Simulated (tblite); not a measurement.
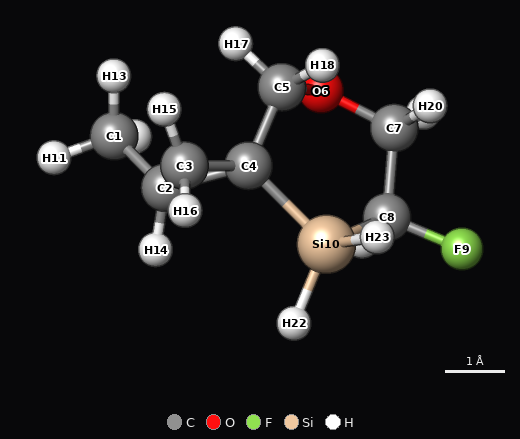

**Figure 1.** The input geometry (ball-and-stick view, seen at a tilt; atoms are numbered from 1 in the order of the input).

Frequency calculation, with input and output: C7H13FOSi

- system: C7H13FOSi
- method: GFN2-xTB harmonic vibrations, gas phase (tblite 0.8.0)

It belongs to a series of runs on one base structure; here: SiH2 inserted into a C-C bond.

### Input file
```
{"job": {"kind": "ir", "xc": "GFN2-xTB", "basis": "xTB"}, "charge": 0, "multiplicity": 1}
C      2.357780    -0.722083    -1.053653
C      1.641952     0.477942    -0.485567
C      1.788689     0.858006     0.951050
C      0.459775     0.349540     0.452806
C      0.003672    -1.026566     0.910051
O     -0.990973    -1.593289     0.081451
C     -2.262721    -1.013580     0.205890
C     -2.344151     0.367339    -0.451350
F     -3.611282     0.889934    -0.220647
Si    -0.997277     1.532273     0.264961
H      3.275565    -0.403968    -1.545520
H      1.732001    -1.227893    -1.786750
H      2.622413    -1.435042    -0.277561
H      1.582522     1.298836    -1.192307
H      2.364184     0.202415     1.588940
H      1.875257     1.901724     1.214281
H      0.823228    -1.747300     0.892835
H     -0.374279    -0.957578     1.943572
H     -2.956154    -1.708744    -0.276945
H     -2.546389    -0.920246     1.265713
H     -2.266163     0.255301    -1.538268
H     -0.718013     2.631539    -0.658900
H     -1.464386     2.018425     1.567458
```

The first line tells a small driver script what to run in tblite; the rest is the geometry in Å.

Machine: 1 CPU thread, shared host.

Run as:
```bash
OMP_NUM_THREADS=1 python <driver script> task.json out
```

### What the program printed
```
mode    cm-1     km/mol
  1      41.6      0.72
  2      86.6      1.34
  3     126.2      1.01
  4     151.4      0.38
  5     207.5      2.41
  6     250.9     10.57
  7     256.3      8.77
  8     278.4      2.20
  9     323.0     11.41
 10     354.3      3.40
 11     404.6      0.04
 12     407.4      1.47
 13     459.0      2.15
 14     505.1     72.05
 15     534.7      3.10
 16     551.9      4.91
 17     645.4      6.43
 18     672.5     20.65
 19     697.9    292.69
 20     765.1    225.10
 21     835.8      0.83
 22     867.1     26.51
 23     901.7      1.39
 24     927.2     22.63
 25     958.7     10.33
 26     986.2      8.10
 27    1022.8     42.64
 28    1026.6     31.19
 29    1031.4      7.33
 30    1059.0     10.30
 31    1062.1      5.75
 32    1099.6     14.90
 33    1108.3     11.01
 34    1127.5     67.05
 35    1162.2     10.64
 36    1176.6      0.67
 37    1208.7     16.50
 38    1250.5      4.72
 39    1262.0     15.77
 40    1280.5      6.10
 41    1295.5      4.69
 42    1327.3      6.40
 43    1336.2     18.97
 44    1402.1      4.99
 45    1419.4     10.93
 46    1456.3      1.25
 47    1471.6      1.95
 48    1477.4      7.22
 49    1492.8      2.08
 50    1502.2      3.77
 51    2253.0    306.47
 52    2279.4    284.26
 53    2836.6     64.49
 54    2864.0     45.58
 55    2920.0     48.67
 56    2955.7     34.16
 57    2980.0     23.11
 58    3017.6     17.82
 59    3022.6     25.59
 60    3028.5     40.34
 61    3046.6     32.58
 62    3077.2     34.41
 63    3085.7     40.14
```

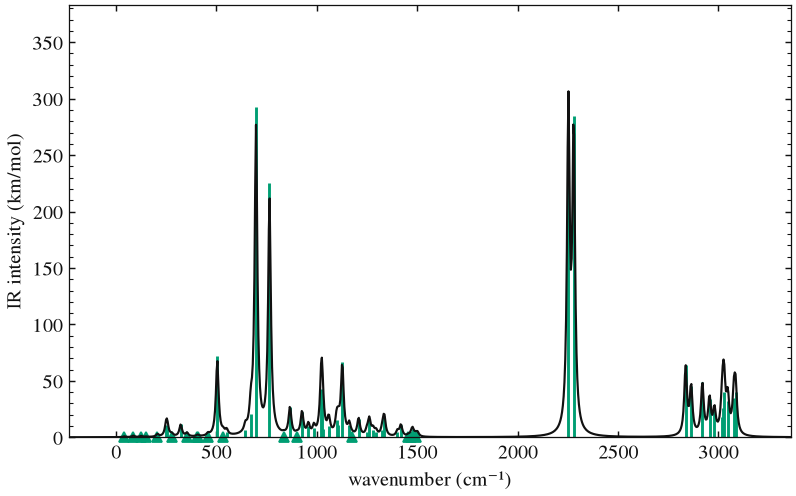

**Figure 2.** Harmonic infrared spectrum, unscaled: sticks (degenerate modes added up, dark ones marked on the axis) with a Lorentzian envelope of 16 cm⁻¹ full width, scaled to the tallest stick. 63 modes from 42 to 3086 cm⁻¹, none imaginary. The strongest line is at 2253 cm⁻¹ (306 km/mol).

### Results in brief

| quantity | value |
| --- | --- |
| outcome | converged |
| total energy | −874.0594 eV |
| zero-point energy | 115.2540 kcal/mol |
| wall time | 1.9 s |
| peak memory | 0.18 GiB |

Hardware: one thread of Arm Neoverse N1. The machine was shared with other jobs.
